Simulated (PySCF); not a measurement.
Consider C$_{4}$H$_{4}$N$_{2}$Si (SMILES N#C[C+]1[CH]C=N[SiH2]1) (charge +1, doublet).

Input file:

```
{"job": {"kind": "epr", "basis": "pcH-1"}, "charge": 1, "multiplicity": 2}
N      2.745982     0.781134    -1.582153
C      1.785648     0.476991    -1.028380
C      0.645496     0.050825    -0.374800
C      0.220895    -1.211312    -0.144728
C     -1.026120    -1.222031     0.580451
N     -1.504716    -0.085042     0.871742
Si    -0.677303     1.378421     0.403601
H      0.752194    -2.097878    -0.463450
H     -1.540032    -2.133828     0.871071
H     -1.345479     2.040797    -0.701215
H     -0.051140     2.024592     1.541898
```

Run with:

```sh
OMP_NUM_THREADS=1 python probes_run.py task.json out
```

Geometry: GFN2-xTB.

Method: UKS B3LYP, pcH-1 on C H N Si, non-relativistic, mean-field spin-orbit, GIAO in PySCF.

Predict the electron density, electron localisation function and spin density between the atoms.

Answer. C–N (1.15 Å): the density is about 3.6 e/Å³ at the midpoint; the ELF peaks at about 0.85 between the atoms (a multiple bond).
C–C (1.35 Å): the density is about 2.2 e/Å³ at the midpoint; the ELF peaks at about 0.95 between the atoms (localised, covalent bonding).
Si–N (1.75 Å): ρ at the midpoint is about 0.99 e/Å³; the ELF peaks at about 0.90 between the atoms, as expected for a shared but strongly polarised pair.
C–Si (2.03 Å): ρ is about 0.74 e/Å³ halfway; the ELF peaks at about 0.95 between the atoms (localised, covalent bonding).
The unpaired spin (1 electron) lies mostly on N6 (about 0.7), N1 (about 0.1) and C3 (about 0.1), in electrons by Hirshfeld's partition.

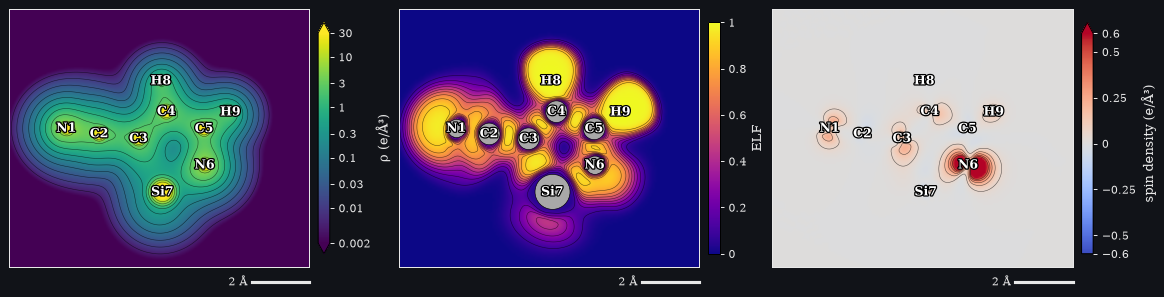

Computed electron density, electron localisation function and spin density on the plane of atoms C3, C4 and C5, in this order. Grey discs cover the atomic cores in the ELF map. 

Cost: the PySCF run behind this (11 atoms in its input) needed 56 s on one thread of Arm Neoverse V1, with a peak memory of 0.87 GiB. The host was shared with other jobs, which can slow a run.
